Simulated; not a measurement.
# Alloy of Cu2O and Ag2O (28 of 32 Cu sites exchanged), 48 atoms

Aim: relax the alloy cell and compare the gap by PBEsol.

Method: density functional theory, PAW datasets, plane waves.

### Step 1. Starting point

48 atoms (28 Ag, 4 Cu, 16 O); a = 9.298 Å, b = 9.298 Å, c = 9.298 Å, α = 90.00°, β = 90.00°, γ = 90.00°. All atoms were shaken off their sites by about 0.02 Å along each axis.

Plan of the steps: (2) PBEsol cell relaxation at the single k point (¼, ¼, ¼), on 1 × NVIDIA H100 80GB HBM3 with 2 threads of AMD EPYC 7R13.

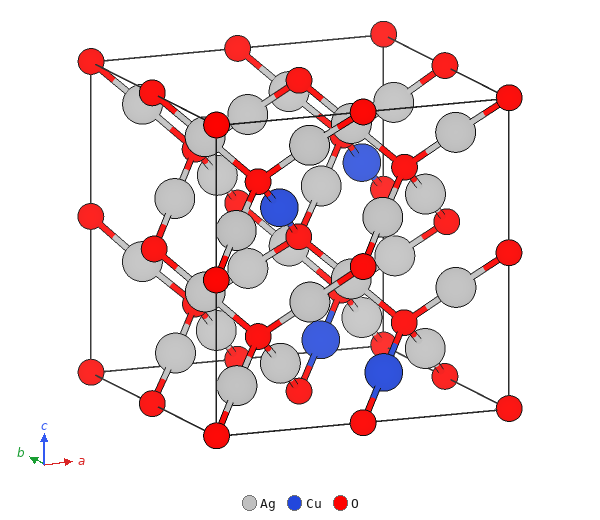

Start, viewed slightly off an axis; silver light grey, copper blue, oxygen red. Atoms on faces are repeated.

### Step 2. PBEsol relaxation of the cell and the positions

Input file in.yaml:

```yaml
crystal:
  lattice:
    - [9.298477, 0.000000, 0.000000]
    - [0.000000, 9.298477, 0.000000]
    - [0.000000, 0.000000, 9.298477]
  atoms:
    - { symbol: Ag, position: [0.124105, 0.125193, 0.126813] }
    - { symbol: Ag, position: [0.122068, 0.125494, 0.626088] }
    - { symbol: Ag, position: [0.127665, 0.622867, 0.129602] }
    - { symbol: Ag, position: [0.124066, 0.620285, 0.627631] }
    - { symbol: Ag, position: [0.623340, 0.126824, 0.624358] }
    - { symbol: Ag, position: [0.625587, 0.622567, 0.623660] }
    - { symbol: Ag, position: [0.378162, 0.371310, 0.126100] }
    - { symbol: Ag, position: [0.376183, 0.877473, 0.128587] }
    - { symbol: Ag, position: [0.377155, 0.871354, 0.628852] }
    - { symbol: Ag, position: [0.874213, 0.373506, 0.129865] }
    - { symbol: Ag, position: [0.876097, 0.376052, 0.625935] }
    - { symbol: Ag, position: [0.874141, 0.878140, 0.126360] }
    - { symbol: Ag, position: [0.373337, 0.124799, 0.374027] }
    - { symbol: Ag, position: [0.372603, 0.125626, 0.878350] }
    - { symbol: Ag, position: [0.377304, 0.628359, 0.378959] }
    - { symbol: Ag, position: [0.373988, 0.621519, 0.875819] }
    - { symbol: Ag, position: [0.873277, 0.126529, 0.376887] }
    - { symbol: Ag, position: [0.871076, 0.123898, 0.876497] }
    - { symbol: Ag, position: [0.876963, 0.622102, 0.376817] }
    - { symbol: Ag, position: [0.873448, 0.623225, 0.870659] }
    - { symbol: Ag, position: [0.124076, 0.377479, 0.376708] }
    - { symbol: Ag, position: [0.122926, 0.375912, 0.876617] }
    - { symbol: Ag, position: [0.122379, 0.874114, 0.373030] }
    - { symbol: Ag, position: [0.124786, 0.878772, 0.878272] }
    - { symbol: Ag, position: [0.623659, 0.378706, 0.374533] }
    - { symbol: Ag, position: [0.622151, 0.374169, 0.875744] }
    - { symbol: Ag, position: [0.624933, 0.876756, 0.378538] }
    - { symbol: Ag, position: [0.626006, 0.879842, 0.874646] }
    - { symbol: Cu, position: [0.625529, 0.124441, 0.125584] }
    - { symbol: Cu, position: [0.624897, 0.624355, 0.128122] }
    - { symbol: Cu, position: [0.377672, 0.378108, 0.625343] }
    - { symbol: Cu, position: [0.873979, 0.877607, 0.624892] }
    - { symbol: O, position: [0.001620, 0.002009, 0.001411] }
    - { symbol: O, position: [0.001563, 0.003497, 0.502484] }
    - { symbol: O, position: [0.997120, 0.503363, 0.002755] }
    - { symbol: O, position: [0.002543, 0.501414, 0.500349] }
    - { symbol: O, position: [0.501065, 0.998394, 0.000348] }
    - { symbol: O, position: [0.500992, 0.998029, 0.502921] }
    - { symbol: O, position: [0.498178, 0.502490, 0.999336] }
    - { symbol: O, position: [0.495442, 0.498523, 0.497242] }
    - { symbol: O, position: [0.250077, 0.249336, 0.248529] }
    - { symbol: O, position: [0.250964, 0.252287, 0.745934] }
    - { symbol: O, position: [0.250545, 0.750724, 0.250473] }
    - { symbol: O, position: [0.249165, 0.749941, 0.748935] }
    - { symbol: O, position: [0.748446, 0.248168, 0.249531] }
    - { symbol: O, position: [0.749850, 0.248668, 0.749566] }
    - { symbol: O, position: [0.748988, 0.751719, 0.251157] }
    - { symbol: O, position: [0.753311, 0.748824, 0.749961] }
  symmetry: { detect: false }
kpoints:
  mp_grid: { grid: [1, 1, 1], shift: [0.25, 0.25, 0.25] }
hamiltonian:
  xc: pbesol
scf:
  occupations: { method: fermi_dirac, width: 0.01 }
relax:
  f_tol: 0.03
  max_steps: 80
  escape_saddle: false
  adjacent_minimum: "off"
  cell: { fix: [shape] }
output:
  forces: true
  eigenvalues: true
  populations: true
  write_density: true
  write_potential: true
  elf: true
  volumetric_format: npy
```

The run is started by

```sh
$ dft run in.yaml --threads 2 --pin off --max-ram 30400MiB --runs-dir r --events-out ev --progress --plain --backend cuda --devices 0, --max-vram 18GiB
```

The program printed:

```text
Pseudopotentials: kind: paw
Functional definition: PBEsol
  exchange = pbesol_x
  correlation = pbesol_c
Crystal: 48 atoms, lattice volume = 803.962 Å³
Basis set: ecut = 420 eV, 15659 PW (Γ), exchange–correlation on 128×128×128 points (8 copies of the dense FFT grid, shifted against one another)
Bands: 423, of which v1, the nominal top of the filled ones, is band 352 counted from 1 (351 counted from 0)
Symmetry: 1 space group operations
k-points: 1
Non-local potential: Ag, projectors of the file, l = 0: 3, l = 1: 2, l = 2: 2, l = 3: 1
Non-local potential: Cu, projectors of the file, l = 0: 3, l = 1: 2, l = 2: 3, l = 3: 1
Non-local potential: O, projectors of the file, l = 0: 2, l = 1: 2, l = 2: 1
PAW form: soft (Blöchl's): semilocal exchange-correlation on the pseudo side does not see the compensation charge
PAW frozen core: Ag, regenerated for the run's functional, and the local potential with it (the file was generated under x = pbe(κ = 0.804, μ = 0.2195149727645171), c = pbe(β = 0.06672455060314922))
PAW frozen core: Cu, regenerated for the run's functional, and the local potential with it (the file was generated under x = pbe(κ = 0.804, μ = 0.2195149727645171), c = pbe(β = 0.06672455060314922))
PAW frozen core: O, regenerated for the run's functional, and the local potential with it (the file was generated under x = pbe(κ = 0.804, μ = 0.2195149727645171), c = pbe(β = 0.06672455060314922))
PAW one-centre angular grid: Ag, 590 points (default); XC on 64 Gauss nodes
PAW one-centre angular grid: Cu, 590 points (default); XC on 64 Gauss nodes
PAW one-centre angular grid: O, 110 points (default); XC on 64 Gauss nodes
Initial density: superposition of atomic densities (neutral atoms: chi_scale 0, normalization atom), corrected by the library's trained network
Initial wavefunctions: pseudopotential atomic-orbital guess
Functional: x = pbesol(κ = 0.804, μ = 0.12345679012345678), c = pbesol(β = 0.046)
SCF iter   1: F=—  HF=-245913.004492 eV  |F-HF|=—  |Δ(HF+E_count)|=         —  Δρ=1.77e-2  dr2=2.38e0  ethr=1.77e-3  ⟨swp⟩=5.0  Hψ=1394  notcnv=0  defer=51
preconditioner: auto → Resta (q_TF=auto, 2.669 Å⁻¹)  ε∞=8.7  [insulator: Δε(μ)=0.697 eV  Ē_g=9.994 eV  σ=0.010 eV  W_gap=1.00  n_scr=250 (ndim 8)  ℏωp=27.7 eV  f_vac=0.033  D(μ)=0.00/eV (n_scr^D=0)  ε∞_Penn≈8.7]
SCF iter   2: F=—  HF=-245912.514820 eV  |F-HF|=—  |Δ(HF+E_count)|=   4.90e-1  Δρ=7.59e-3  dr2=2.88e-1  ethr=3.38e-4  ⟨swp⟩=3.0  Hψ=717  notcnv=0  defer=64
SCF iter   3: F=—  HF=-245912.512397 eV  |F-HF|=—  |Δ(HF+E_count)|=   2.42e-3  Δρ=7.85e-3  dr2=3.51e-1  ethr=4.09e-5  ⟨swp⟩=3.0  Hψ=724  notcnv=0  defer=64
SCF iter   4: F=—  HF=-245912.453832 eV  |F-HF|=—  |Δ(HF+E_count)|=   5.86e-2  Δρ=1.99e-3  dr2=3.22e-2  ethr=4.09e-5  ⟨swp⟩=2.0  Hψ=530  notcnv=0  defer=64
SCF iter   5: F=—  HF=-245912.459228 eV  |F-HF|=—  |Δ(HF+E_count)|=   5.40e-3  Δρ=8.52e-4  dr2=5.32e-3  ethr=4.57e-6  ⟨swp⟩=2.0  Hψ=530  notcnv=0  defer=64
SCF iter   6: F=—  HF=-245912.468732 eV  |F-HF|=—  |Δ(HF+E_count)|=   9.50e-3  Δρ=1.06e-3  dr2=5.91e-3  ethr=7.56e-7  ⟨swp⟩=2.0  Hψ=718  notcnv=0  defer=64
SCF iter   7: F=—  HF=-245912.476307 eV  |F-HF|=—  |Δ(HF+E_count)|=   7.58e-3  Δρ=2.49e-4  dr2=2.97e-4  ethr=7.56e-7  ⟨swp⟩=2.0  Hψ=718  notcnv=0  defer=64
SCF iter   8: F=—  HF=-245912.449360 eV  |F-HF|=—  |Δ(HF+E_count)|=   2.69e-2  Δρ=5.57e-5  dr2=1.97e-5  ethr=4.22e-8  ⟨swp⟩=2.0  Hψ=519  notcnv=0  defer=64
SCF iter   9: F=—  HF=-245912.462437 eV  |F-HF|=—  |Δ(HF+E_count)|=   1.31e-2  Δρ=5.63e-5  dr2=1.99e-5  ethr=2.80e-9  ⟨swp⟩=2.0  Hψ=709  notcnv=0  defer=64
SCF iter  10: F=—  HF=-245912.462438 eV  |F-HF|=—  |Δ(HF+E_count)|=   1.90e-6  Δρ=4.57e-5  dr2=1.22e-5  ethr=2.80e-9  ⟨swp⟩=2.0  Hψ=711  notcnv=0  defer=64
SCF iter  11: F=—  HF=-245912.462437 eV  |F-HF|=—  |Δ(HF+E_count)|=   1.21e-6  Δρ=2.37e-5  dr2=3.46e-6  ethr=1.74e-9  ⟨swp⟩=2.0  Hψ=711  notcnv=0  defer=64
SCF iter  12: F=—  HF=-245912.462437 eV  |F-HF|=—  |Δ(HF+E_count)|=   3.84e-7  Δρ=6.22e-6  dr2=1.68e-7  ethr=4.91e-10  ⟨swp⟩=2.0  Hψ=709  notcnv=0  defer=64
SCF iter  13: F=-245912.462437 eV  HF=-245912.462437 eV  |F-HF|=8.15e-10  |Δ(HF+E_count)|=   1.29e-8  Δρ=1.94e-6  dr2=4.70e-8  ethr=1.42e-11  ⟨swp⟩=14.0  Hψ=3107  notcnv=0
SCF 1 converged in 13 iterations: F = -245912.462437 eV  dr2 = 4.70e-8
relax step   1: F+E_penalty+E_count = -245912.46243680 eV  Δ(F+E_penalty+E_count) = +0.000e0 eV  max|allowed force component| = 1.848e0 eV/Å  Δτ_max = 0.0000 Å  P = +0.518 GPa  Ω = 803.962 Å³  fix = [alpha, beta, gamma, b/a, c/a]  reactions: b/a -0.026, c/a -0.015 GPa; alpha +0.213, beta -0.067, gamma +2.252 GPa/rad  (13 SCF iters, dr2 threshold 1.00e-7 eV, accepted)
[... 10 lines left out ...]
relax step   2: F+E_penalty+E_count = -245913.92189737 eV  Δ(F+E_penalty+E_count) = -1.459e0 eV  max|allowed force component| = 1.222e0 eV/Å  Δτ_max = 0.0999 Å  P = -0.394 GPa  Ω = 806.733 Å³  energy of the carried Pulay correction = -5.173e-3 eV  fix = [alpha, beta, gamma, b/a, c/a]  reactions: b/a -0.004, c/a -0.018 GPa; alpha +0.252, beta +0.092, gamma +1.829 GPa/rad  (11 SCF iters, dr2 thresho [...]
[... 2 lines left out ...]
relax step   3: F+E_penalty+E_count = -245914.87436810 eV  Δ(F+E_penalty+E_count) = -9.525e-1 eV  max|allowed force component| = 2.428e-1 eV/Å  Δτ_max = 0.1260 Å  P = -0.178 GPa  Ω = 804.263 Å³  energy of the carried Pulay correction = -5.631e-4 eV  fix = [alpha, beta, gamma, b/a, c/a]  reactions: b/a -0.009, c/a +0.004 GPa; alpha +0.214, beta +0.183, gamma +0.689 GPa/rad  (12 SCF iters, dr2 thres [...]
[... 9 lines left out ...]
relax step   4: F+E_penalty+E_count = -245914.91589283 eV  Δ(F+E_penalty+E_count) = -4.152e-2 eV  max|allowed force component| = 1.451e-2 eV/Å  Δτ_max = 0.0481 Å  P = +0.008 GPa  Ω = 803.427 Å³  energy of the carried Pulay correction = +9.998e-4 eV  fix = [alpha, beta, gamma, b/a, c/a]  reactions: b/a -0.016, c/a +0.013 GPa; alpha +0.205, beta +0.175, gamma +0.366 GPa/rad  (10 SCF iters, dr2 thres [...]
[... 13 lines left out ...]
relax step   5: F+E_penalty+E_count = -245914.91589590 eV  Δ(F+E_penalty+E_count) = -3.072e-6 eV  max|allowed force component| = 1.449e-2 eV/Å  Δτ_max = 0.0000 Å  P = +0.003 GPa  Ω = 803.427 Å³  fix = [alpha, beta, gamma, b/a, c/a]  reactions: b/a -0.016, c/a +0.013 GPa; alpha +0.207, beta +0.177, gamma +0.369 GPa/rad  stress off target by 2.57e-3 GPa on what of the cell is left free  SCF on the b [...]
SCF converged after 9 iterations
Free energy (F): -245914.915896 eV
Harris-Foulkes:  -245914.915896 eV  (|F-HF|=4.37e-10)
Internal energy: -245914.915896 eV  (E = F + TS)
E sigma→0 (E₀):  -245914.915896 eV
Fermi energy:    11.213960 eV
--- Per-component energies (eV) ---
  E_band       = -11118.823996
  E_kinetic    = 18717.315805
  E_local      = -101478.386742  (includes V_loc(G=0)·N_el)
  E_nonlocal   = 4710.234636
  E_hartree    = 44649.178431
  E_xc         = -6610.099050
  E_vxc        = -8446.636152  (∫ρ·V_xc dr)
  E_paw        = -116335.577683  (= ΣΔE_a)
  E_vpaw       = -13919.756033  (= ΣTr[D̂ρ^β])
  E_aug_tail   = 0.048680  (compensation charges beyond the density's cutoff)
  E_ewald      = -89578.056081
  E_core_change = 10.426109  (= ΣΔE_core)
  E_smearing   = -0.000000  (= −TS)
  E_closure    = -0.000000  (closes the sum)
  Σ components = -245914.915896   (vs F -245914.915896, Δ=0.00e0)
--- Forces (eV/Å), atoms counted from 1 ---
  atom   1  Ag     0.00018752     0.00138844     0.00059749
  atom   2  Ag     0.00127548    -0.00166540    -0.00013887
[... 4 atoms left out ...]
  atom   7  Ag     0.00070163     0.01066250    -0.00027426
[... 2 atoms left out ...]
  atom  10  Ag     0.00111193    -0.00994846    -0.00300901
[... 3 atoms left out ...]
  atom  14  Ag     0.01046706     0.00558539    -0.00170702
[... 2 atoms left out ...]
  atom  17  Ag    -0.00864731    -0.00572242     0.00151959
[... 1 atom left out ...]
  atom  19  Ag    -0.00467025    -0.00324990    -0.00831698
[... 5 atoms left out ...]
  atom  25  Ag    -0.00035370    -0.01449002     0.00404991
  atom  26  Ag     0.00348277     0.01095146     0.00148484
[... 12 atoms left out ...]
  atom  39  O      0.00029326    -0.00658289    -0.00750914
[... 9 atoms left out ...]
  max |Σ_I F_I| component: 2.74e-6 eV/Å
--- Stress (GPa, compression-positive) ---
        0.005664      -0.369188      -0.177046
       -0.369188      -0.013664      -0.206830
       -0.177046      -0.206830       0.015696
  P = ⅓ Tr σ = 0.0026 GPa (0.026 kbar)
--- Band table (eV) ---
  k-point 0: bands = [... 340 lower levels ..., "10.2949", "10.3347", "10.3885", "10.4126", "10.4394", "10.4792", "10.5067", "10.5478", "10.5688", "10.5949", "10.6241", "10.8502", "11.5777", "12.4846", "12.5225", "12.5591", "12.8451", "12.8811", "12.9221", "13.2602", "13.4708", "13.5562", "13.5746", "13.5845", ... 59 higher levels ...]
--- Relaxed structure (4 steps of the walk, 4 accepted, 1 SCFs on fresh bases) ---
  F+E_penalty+E_count = -245914.91589590 eV   max|allowed force component| = 1.449e-2 eV/Å   (the final SCF, on the basis selected at the relaxed cell)
  cell:  # Å, volume = 803.4274 Å³
    - [9.296415814877287, -7.923792287506778e-143, -2.969184689737454e-144]
    - [-7.923792287506778e-143, 9.296415814877287, 1.3242466618041327e-144]
    - [-2.969184689737454e-144, 1.3242466618041327e-144, 9.296415814877287]
  atoms:
    - { symbol: Ag, position: [0.12464519929225347, 0.12439059963086671, 0.1269091201445245] }
    - { symbol: Ag, position: [0.12506884063688536, 0.12664474607843698, 0.6266462008748503] }
[... 46 atoms left out ...]
--- Löwdin populations: 48 sites ---
  site symbol       q [e]
     0     Ag     18.4638
     1     Ag     18.4766
[... 46 atoms left out ...]
  spilling = 0.003758 (of n_electrons = 704.000000)
```

It took 37 s on 1 × NVIDIA H100 80GB HBM3 with 2 threads of AMD EPYC 7R13, shared host; peak host memory 1.4 GiB.

Recorded steps of the relaxation (solves on a freshly chosen basis count as rows, and their energies jump a little):

| accepted step | energy change (eV) | largest force component (eV/Å) | SCF cycles | pressure (GPa) |
| --- | --- | --- | --- | --- |
| 1 | 0.000 | 1.848 | 13 | 0.52 |
| 2 | -1.459 | 1.222 | 11 | -0.39 |
| 3 | -2.412 | 0.243 | 12 | -0.18 |
| 4 | -2.453 | 0.015 | 10 | 0.01 |
| 5 | -2.453 | 0.014 | 9 | 0.00 |

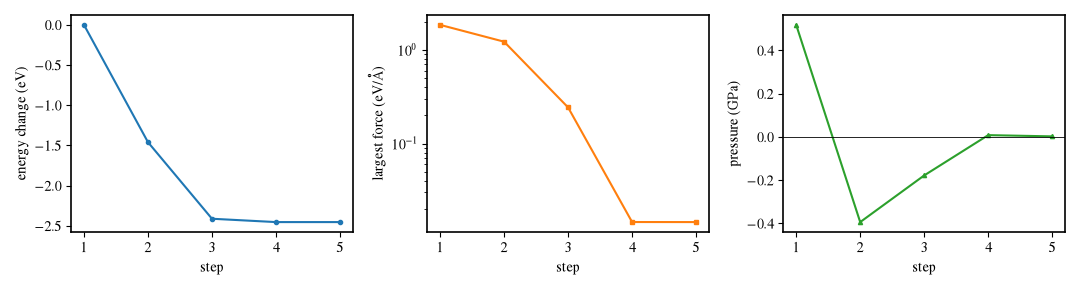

Energy, largest force component and pressure along the relaxation.

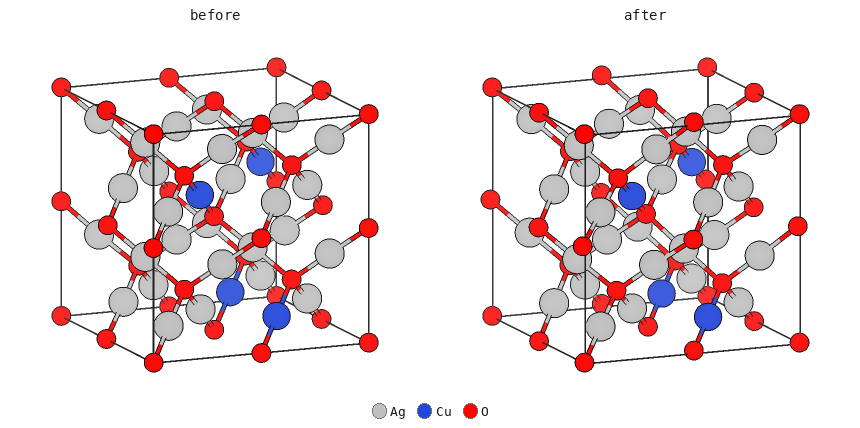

Before and after, at one scale.

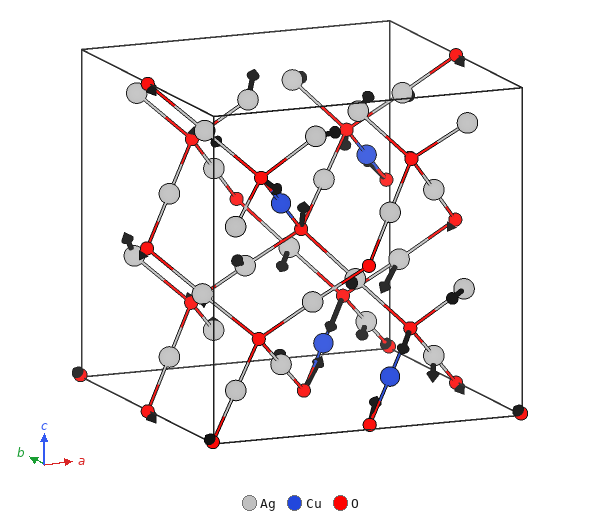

The relaxed cell; black arrows show the larger shifts of the atoms, drawn 6 times longer.

|  | before | after | change |
| --- | --- | --- | --- |
| a (Å) | 9.298 | 9.296 | -0.02 % |
| b (Å) | 9.298 | 9.296 | -0.02 % |
| c (Å) | 9.298 | 9.296 | -0.02 % |
| volume (Å³/atom) | 16.749 | 16.738 | -0.07 % |

Bond lengths by pair after relaxation (within a distance cut, which drops stretched bonds):

| pair | count | mean (Å) | spread (Å) | least | most |
| --- | --- | --- | --- | --- | --- |
| Ag–O | 56 | 2.046 | 0.019 | 2.017 | 2.078 |
| Cu–O | 8 | 1.797 | 0.009 | 1.781 | 1.804 |

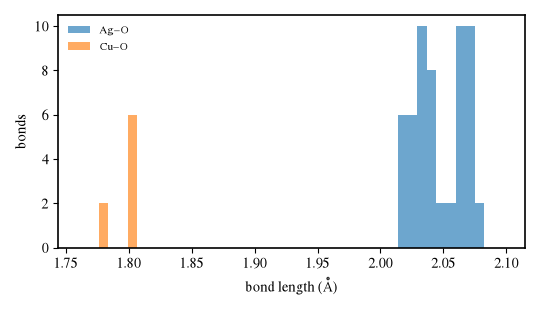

Spread of the bond lengths.

Spacing of the frontier levels at the single k point (¼, ¼, ¼): 0.73 eV (10.850 to 11.578 eV).

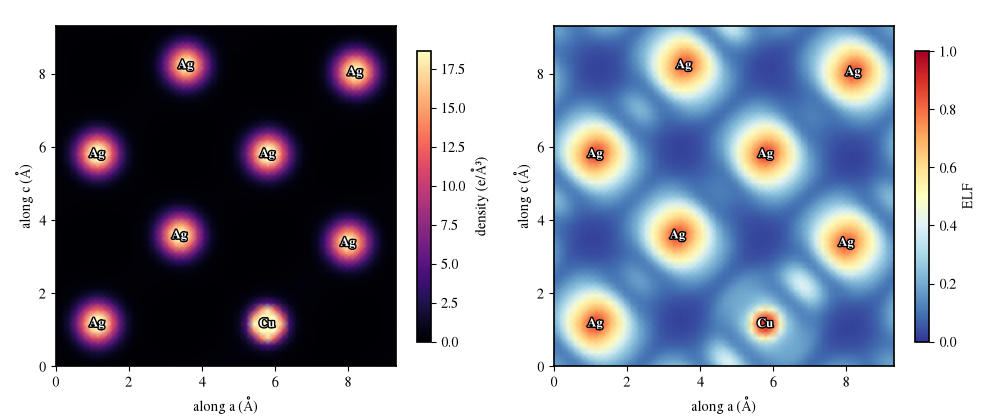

Density (left) and ELF (right) in the ac plane at y = 0.625 (fractional), which holds Ag and Cu. Only atoms in the plane are labelled; the density scale stops at 18.62 e/Å³. Both are smooth fields of the valence electrons: close to the nuclei they are not physical.

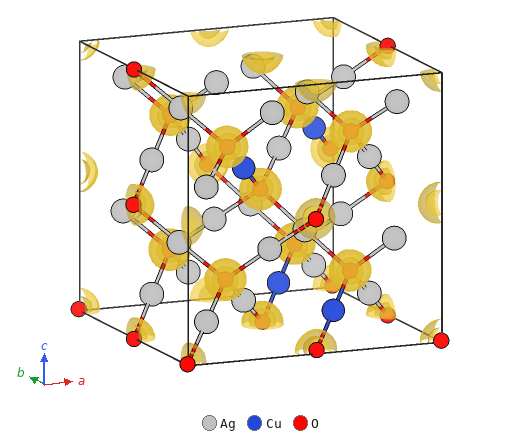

Surface of ELF = 0.77, drawn in one cell.

Maxima of ELF outside the ion cores: 0.83 in the shell around O, 0.6 Å from O.

### Step 3. Summary of results

```
             level        time  top filled to lowest empty (eV)
PBEsol, relaxation  37 s (GPU)                             0.73
```

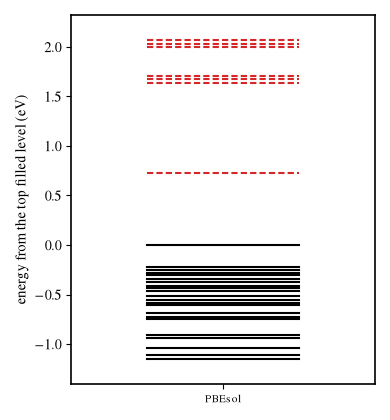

Levels near the gap by PBEsol: filled black, empty red and dashed.

| quantity | value |
| --- | --- |
| relaxation | 5 recorded steps, 2.45 eV gained |
| largest shift | 0.27 Å (Ag14) |
| relaxed cell | a = 9.296 Å, b = 9.296 Å, c = 9.296 Å, α = 90.00°, β = 90.00°, γ = 90.00° |
| mean bonds | Ag–O 2.046, Cu–O 1.797 Å |

Relaxation gains 2.45 eV, with shifts up to 0.27 Å (Ag14), while the volume changes by -0.1 %. The mean lengths of the listed bonds run from Cu–O 1.80 Å to Ag–O 2.05 Å. With one k point the spacing samples only the states that fold onto it, so it can exceed the gap over the zone.
